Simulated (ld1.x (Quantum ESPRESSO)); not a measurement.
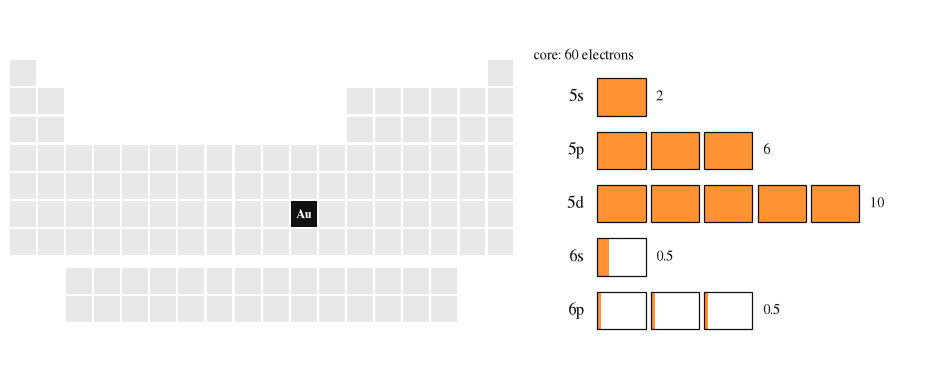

Left, the place of gold in the periodic table; right, the valence shells of the reference configuration: a box for each of the 2l + 1 orbitals, shaded by the share of the shell that is filled, with the electron count at the right.

# Au: pseudopotential generation (part 1 of 2)

Gold (Au, Z = 79), core [Kr] 4d10 4f14, reference valence 5s2 5p6 5d10 6s0.5 6p0.5, valence charge 19. Computed at this level: PAW potential, LDA (PZ), scalar-relativistic, made with ld1.x (Quantum ESPRESSO) 7.5.

Input file:
```
 &input
   title='Au', zed=79., rel=1, dft='PZ', iswitch=3,
   config='[Xe] 4f14 5d10 6s0.5 6p0.5',
   nld=3, rlderiv=2.05, eminld=-10.0, emaxld=5.0, deld=0.04
 /
 &inputp
   pseudotype=3, lpaw=.true., tm=.true., lloc=-1, rcloc=1.65,
   nlcc=.true., new_core_ps=.true., rcore=1.70,
   which_augfun='BESSEL', rmatch_augfun=1.55,
   file_pseudopw='Au.UPF', file_wfcaegen='ae.wfc', file_wfcncgen='nc.wfc', file_beta='beta', file_chi='chi', file_wfcusgen='us.wfc'
 /
6
5S  1  0   2.00   0.00  1.50  1.90  0.0
6S  2  0   0.50   0.00  1.50  1.90  0.0
5P  2  1   6.00   0.00  1.55  1.70  0.0
6P  3  1   0.50   0.00  1.55  1.70  0.0
5D  3  2  10.00   0.00  1.60  1.85  0.0
5D  3  2   0.00   0.30  1.60  1.85  0.0
 &test
   configts(1)='5s2 5p6 5d10 6s0.5 6p0.5'
 /
```

Input of the test run:
```
 &input
   title='Au', zed=79., rel=1, dft='PZ', iswitch=2,
   config='[Xe] 4f14 5d10 6s0.5 6p0.5'
 /
 &test
   file_pseudo='Au.UPF', nconf=10,
   configts(1)='5s2 5p6 5d10 6s0.5 6p0.5',
   configts(2)='5s2 5p6 5d10 6s1 6p0',
   configts(3)='5s2 5p6 5d10 6s0 6p0',
   configts(4)='5s2 5p6 5d9 6s0 6p0',
   configts(5)='5s2 5p6 5d8 6s0 6p0',
   configts(6)='5s2 5p6 5d9 6s2 6p0',
   configts(7)='5s2 5p5 5d10 6s1 6p0',
   configts(8)='5s2 5p6 5d9 6s1 6p1',
   configts(9)='5s2 5p6 5d10 6s0.5 6p0.5', lsdts(9)=1,
   configts(10)='5s2 5p6 5d10 6s1 6p0', lsdts(10)=1
 /
```

Run as:
```bash
ld1.x < Au.in > Au.out
```

The program's output:
```
     Program LD1 v.7.5
     --------------------------- All-electron run ----------------------------

     Au
     scalar relativistic calculation

     atomic number is 79.00
     dft =PZ   lsd =0 sic =0 latt =0  beta=0.20 tr2=1.0E-14
     Exchange-correlation= PZ
                           (   1   1   0   0   0   0   0)
     mesh =1279 r(mesh) = 100.03820 a.u. xmin = -7.00 dx = 0.01250
     1 Ry =  13.60569312 eV, c = 137.03599908

     n l     nl                  e(Ry)          e(Ha)          e(eV)
     1 0     1S 1( 2.00)     -5933.1630     -2966.5815    -80724.7954
     2 0     2S 1( 2.00)     -1046.9989      -523.4994    -14245.1451
     2 1     2P 1( 6.00)      -905.3951      -452.6975    -12318.5278
     3 0     3S 1( 2.00)      -247.1575      -123.5787     -3362.7485
     3 1     3P 1( 6.00)      -206.0965      -103.0482     -2804.0857
     4 0     4S 1( 2.00)       -53.6623       -26.8312      -730.1128
     4 1     4P 1( 6.00)       -40.1958       -20.0979      -546.8917
     3 2     3D 1(10.00)      -162.1903       -81.0952     -2206.7121
     5 0     5S 1( 2.00)        -8.0788        -4.0394      -109.9174
     5 1     5P 1( 6.00)        -4.4988        -2.2494       -61.2097
     4 2     4D 1(10.00)       -24.0343       -12.0171      -327.0032
     4 3     4F 1(14.00)        -6.0797        -3.0398       -82.7184
     5 2     5D 1(10.00)        -0.6042        -0.3021        -8.2208
     6 0     6S 1( 0.50)        -0.5099        -0.2549        -6.9372
     6 1     6P 1( 0.50)        -0.1133        -0.0567        -1.5416

     final scf error:  2.6E-15 reached in  35 iterations

     Etot =  -38002.546523 Ry,  -19001.273261 Ha, -517050.985881 eV

     Ekin =   42520.621844 Ry,   21260.310922 Ha,  578522.532203 eV
     Encl =  -94583.696640 Ry,  -47291.848320 Ha,-1286876.750924 eV
     Eh   =   14764.054812 Ry,    7382.027406 Ha,  200875.199019 eV
     Exc  =    -703.526538 Ry,    -351.763269 Ha,   -9571.966179 eV

     normalization and overlap integrals

     s(1S/1S) =  1.000000  <r> =   0.0169  <r2> =    0.0004  r(max) =   0.0104
     s(2S/2S) =  1.000000  <r> =   0.0712  <r2> =    0.0060  r(max) =   0.0604
     s(2P/2P) =  1.000000  <r> =   0.0643  <r2> =    0.0050  r(max) =   0.0501
     s(3S/3S) =  1.000000  <r> =   0.1840  <r2> =    0.0387  r(max) =   0.1704
     s(3P/3P) =  1.000000  <r> =   0.1852  <r2> =    0.0398  r(max) =   0.1683
     s(4S/4S) =  1.000000  <r> =   0.4073  <r2> =    0.1872  r(max) =   0.3841
     s(4P/4P) =  1.000000  <r> =   0.4339  <r2> =    0.2140  r(max) =   0.4038
     s(3D/3D) =  1.000000  <r> =   0.1677  <r2> =    0.0329  r(max) =   0.1378
     s(5S/5S) =  1.000000  <r> =   0.9258  <r2> =    0.9623  r(max) =   0.8441
     s(5P/5P) =  1.000000  <r> =   1.0720  <r2> =    1.3018  r(max) =   0.9565
     s(4D/4D) =  1.000000  <r> =   0.4586  <r2> =    0.2431  r(max) =   0.4088
     s(4F/4F) =  1.000000  <r> =   0.4987  <r2> =    0.3016  r(max) =   0.3746
     s(5D/5D) =  1.000000  <r> =   1.6088  <r2> =    3.1287  r(max) =   1.2129
     s(6S/6S) =  1.000000  <r> =   2.7973  <r2> =    9.0051  r(max) =   2.2946
     s(6P/6P) =  1.000000  <r> =   4.6392  <r2> =   25.8373  r(max) =   3.4231

     ------------------------ End of All-electron run ------------------------

     --------------------- Generating PAW atomic setup --------------------

      Generating local potential from pseudized AE potential:
      Matching radius rcloc =   1.6500

      Local pseudo, rcloc= 1.658 Estimated cut-off energy=     9.24 Ry

      Computing core charge for nlcc:

       r > 1.72 : true rho core
      Core charge pseudized with two Bessel functions
      Integrated core pseudo-charge :   0.68
      Wfc-us  5S rcutus= 1.879  Estimated cut-off energy=    16.70 Ry
      Wfc-us  6S rcutus= 1.879  Estimated cut-off energy=    33.85 Ry
      Wfc-us  5P rcutus= 1.700  Estimated cut-off energy=    29.77 Ry
      Wfc-us  6P rcutus= 1.700  Estimated cut-off energy=    54.73 Ry
      Wfc-us  5D rcutus= 1.832  Estimated cut-off energy=    34.55 Ry
      Wfc-us  5D rcutus= 1.832  Estimated cut-off energy=    39.52 Ry

     Required augmentation: BESSEL   radius:    1.550000
     Suggested rho cutoff for augmentation:  40.93 Ry

     Estimated PAW energy = -941.280991 Ryd

     The PAW screened D coefficients
     0.10258     5.63070     0.00000     0.00000     0.00000     0.00000
     5.63070     4.97826     0.00000     0.00000     0.00000     0.00000
     0.00000     0.00000    -0.38353     0.70202     0.00000     0.00000
     0.00000     0.00000     0.70202     0.14729     0.00000     0.00000
     0.00000     0.00000     0.00000     0.00000    -0.30293    -0.17297
     0.00000     0.00000     0.00000     0.00000    -0.17297    -0.09245

     The PAW descreened D coefficients (US)
     3.56022     0.99861     0.00000     0.00000     0.00000     0.00000
     0.99861    -0.46309     0.00000     0.00000     0.00000     0.00000
     0.00000     0.00000     1.25920    -0.58871     0.00000     0.00000
     0.00000     0.00000    -0.58871    -0.64144     0.00000     0.00000
     0.00000     0.00000     0.00000     0.00000     1.23170     0.90371
     0.00000     0.00000     0.00000     0.00000     0.90371     0.65887

     ------------------- End of pseudopotential generation -------------------

     --------------------------- All-electron run ----------------------------

     Au
     scalar relativistic calculation

     atomic number is 79.00
     dft = SLA  PZ   NOGX NOGC   lsd =0 sic =0 latt =0  beta=0.20 tr2=1.0E-14
     Exchange-correlation=  SLA  PZ   NOGX NOGC
                           (   1   1   0   0   0   0   0)
     mesh =1279 r(mesh) = 100.03820 a.u. xmin = -7.00 dx = 0.01250
     1 Ry =  13.60569312 eV, c = 137.03599908

     n l     nl                  e(Ry)          e(Ha)          e(eV)
     1 0     1S 1( 2.00)     -5933.1630     -2966.5815    -80724.7954
     2 0     2S 1( 2.00)     -1046.9989      -523.4994    -14245.1451
     2 1     2P 1( 6.00)      -905.3951      -452.6975    -12318.5278
     3 0     3S 1( 2.00)      -247.1575      -123.5787     -3362.7485
     3 1     3P 1( 6.00)      -206.0965      -103.0482     -2804.0857
     4 0     4S 1( 2.00)       -53.6623       -26.8312      -730.1128
     4 1     4P 1( 6.00)       -40.1958       -20.0979      -546.8917
     3 2     3D 1(10.00)      -162.1903       -81.0952     -2206.7121
     5 0     5S 1( 2.00)        -8.0788        -4.0394      -109.9174
     5 1     5P 1( 6.00)        -4.4988        -2.2494       -61.2097
     4 2     4D 1(10.00)       -24.0343       -12.0171      -327.0032
     4 3     4F 1(14.00)        -6.0797        -3.0398       -82.7184
     5 2     5D 1(10.00)        -0.6042        -0.3021        -8.2208
     6 0     6S 1( 0.50)        -0.5099        -0.2549        -6.9372
     6 1     6P 1( 0.50)        -0.1133        -0.0567        -1.5416

     final scf error:  2.6E-15 reached in  35 iterations

     Etot =  -38002.546523 Ry,  -19001.273261 Ha, -517050.985881 eV

     Ekin =   42520.621844 Ry,   21260.310922 Ha,  578522.532203 eV
     Encl =  -94583.696640 Ry,  -47291.848320 Ha,-1286876.750924 eV
     Eh   =   14764.054812 Ry,    7382.027406 Ha,  200875.199019 eV
     Exc  =    -703.526538 Ry,    -351.763269 Ha,   -9571.966179 eV

     normalization and overlap integrals

     s(1S/1S) =  1.000000  <r> =   0.0169  <r2> =    0.0004  r(max) =   0.0104
     s(2S/2S) =  1.000000  <r> =   0.0712  <r2> =    0.0060  r(max) =   0.0604
     s(2P/2P) =  1.000000  <r> =   0.0643  <r2> =    0.0050  r(max) =   0.0501
     s(3S/3S) =  1.000000  <r> =   0.1840  <r2> =    0.0387  r(max) =   0.1704
     s(3P/3P) =  1.000000  <r> =   0.1852  <r2> =    0.0398  r(max) =   0.1683
     s(4S/4S) =  1.000000  <r> =   0.4073  <r2> =    0.1872  r(max) =   0.3841
     s(4P/4P) =  1.000000  <r> =   0.4339  <r2> =    0.2140  r(max) =   0.4038
     s(3D/3D) =  1.000000  <r> =   0.1677  <r2> =    0.0329  r(max) =   0.1378
     s(5S/5S) =  1.000000  <r> =   0.9258  <r2> =    0.9623  r(max) =   0.8441
     s(5P/5P) =  1.000000  <r> =   1.0720  <r2> =    1.3018  r(max) =   0.9565
     s(4D/4D) =  1.000000  <r> =   0.4586  <r2> =    0.2431  r(max) =   0.4088
     s(4F/4F) =  1.000000  <r> =   0.4987  <r2> =    0.3016  r(max) =   0.3746
     s(5D/5D) =  1.000000  <r> =   1.6088  <r2> =    3.1287  r(max) =   1.2129
     s(6S/6S) =  1.000000  <r> =   2.7973  <r2> =    9.0051  r(max) =   2.2946
     s(6P/6P) =  1.000000  <r> =   4.6392  <r2> =   25.8373  r(max) =   3.4231

     ------------------------ End of All-electron run ------------------------

     Computing logarithmic derivative in   2.03770
     Computing logarithmic derivative in   2.03770
     Computing the partial wave expansion
     R is outside the sphere for l=    0 j= 0.00
     R is outside the sphere for l=    0 j= 0.00
     R is outside the sphere for l=    1 j= 0.00
     R is outside the sphere for l=    1 j= 0.00
     R is outside the sphere for l=    2 j= 0.00
     R is outside the sphere for l=    2 j= 0.00

     ---------------------- Testing the pseudopotential ----------------------

     Au
     scalar relativistic calculation

     atomic number is 79.00   valence charge is 19.00
     dft = SLA  PZ   NOGX NOGC   lsd =0 sic =0 latt =0  beta=0.20 tr2=1.0E-14
     mesh =1279 r(mesh) = 100.03820 xmin = -7.00 dx = 0.01250

     n l     nl             e AE (Ry)        e PS (Ry)    De AE-PS (Ry)
     1 0     5S   1( 2.00)       -8.07878       -8.07877       -0.00001
     2 1     5P   1( 6.00)       -4.49883       -4.49882       -0.00001
     3 2     5D   1(10.00)       -0.60422       -0.60422        0.00000
     2 0     6S   1( 0.50)       -0.50988       -0.50988        0.00000
     3 1     6P   1( 0.50)       -0.11330       -0.11330       -0.00000

     eps = 8.2E-15  iter =  9

     Etot =  -38002.546523 Ry,  -19001.273261 Ha, -517050.985881 eV
     Etotps =  -941.281004 Ry,    -470.640502 Ha,  -12806.780483 eV

     Ekin =     463.826743 Ry,     231.913372 Ha,    6310.684330 eV
     Encl =    -933.629733 Ry,    -466.814866 Ha,  -12702.679635 eV
     Ehrt =     232.048512 Ry,     116.024256 Ha,    3157.180844 eV
     Ecxc =    -703.526526 Ry,    -351.763263 Ha,   -9571.966021 eV
     (Ecc =      -0.474324 Ry,      -0.237162 Ha,      -6.453509 eV)

     ---------------------- End of pseudopotential test ----------------------
```

Output of the test run (extracts):
```
     ---------------------- Testing the pseudopotential ----------------------

     Au
     scalar relativistic calculation

     atomic number is 79.00   valence charge is 19.00
     dft =SLA  PZ   NOGX NOGC   lsd =0 sic =0 latt =0  beta=0.20 tr2=1.0E-14
     mesh =1279 r(mesh) = 100.03820 xmin = -7.00 dx = 0.01250

     n l     nl             e AE (Ry)        e PS (Ry)    De AE-PS (Ry)
     1 0     5S   1( 2.00)       -8.07878       -8.07877       -0.00001
     2 1     5P   1( 6.00)       -4.49883       -4.49882       -0.00001
     3 2     5D   1(10.00)       -0.60422       -0.60422        0.00000
     2 0     6S   1( 0.50)       -0.50988       -0.50988        0.00000
     3 1     6P   1( 0.50)       -0.11330       -0.11330       -0.00000

     eps = 8.2E-15  iter =  9

     Etot =  -38002.546523 Ry,  -19001.273261 Ha, -517050.985881 eV
     Etotps =  -941.281004 Ry,    -470.640502 Ha,  -12806.780482 eV

     Ekin =     463.826743 Ry,     231.913372 Ha,    6310.684330 eV
     Encl =    -933.629733 Ry,    -466.814866 Ha,  -12702.679635 eV
     Ehrt =     232.048512 Ry,     116.024256 Ha,    3157.180844 eV
     Ecxc =    -703.526526 Ry,    -351.763263 Ha,   -9571.966021 eV
     (Ecc =      -0.474324 Ry,      -0.237162 Ha,      -6.453509 eV)

     ---------------------- End of pseudopotential test ----------------------

     ---------------------- Testing the pseudopotential ----------------------

     Au
     scalar relativistic calculation

     atomic number is 79.00   valence charge is 19.00
     dft =SLA  PZ   NOGX NOGC   lsd =0 sic =0 latt =0  beta=0.20 tr2=1.0E-14
     mesh =1279 r(mesh) = 100.03820 xmin = -7.00 dx = 0.01250

     n l     nl             e AE (Ry)        e PS (Ry)    De AE-PS (Ry)
     1 0     5S   1( 2.00)       -7.99519       -8.00493        0.00975  !
     2 1     5P   1( 6.00)       -4.41443       -4.42170        0.00727  !
     3 2     5D   1(10.00)       -0.52309       -0.52533        0.00224
     2 0     6S   1( 1.00)       -0.44762       -0.44363       -0.00400
     3 1     6P   1( 0.00)       -0.06516       -0.06520        0.00004

     eps = 7.2E-15  iter = 14

     Etot =  -38002.740594 Ry,  -19001.370297 Ha, -517053.626358 eV
     Etotps =  -941.474027 Ry,    -470.737014 Ha,  -12809.406701 eV
     dEtot_ae =      -0.194071 Ry
     dEtot_ps =      -0.193023 Ry,   Delta E=      -0.001048 Ry

     Ekin =     458.950953 Ry,     229.475476 Ha,    6244.345821 eV
     Encl =    -930.490688 Ry,    -465.245344 Ha,  -12659.970761 eV
     Ehrt =     233.557247 Ry,     116.778623 Ha,    3177.708228 eV
     Ecxc =    -703.491539 Ry,    -351.745769 Ha,   -9571.489988 eV
     (Ecc =      -0.474324 Ry,      -0.237162 Ha,      -6.453509 eV)

     ---------------------- End of pseudopotential test ----------------------
```

(Continued in part 2.) Outcome of the run: generated, but the overlap operator is not positive, so unusable.

Time and hardware: the run behind this needed 2.3 s of wall time on one thread (processor not recorded).
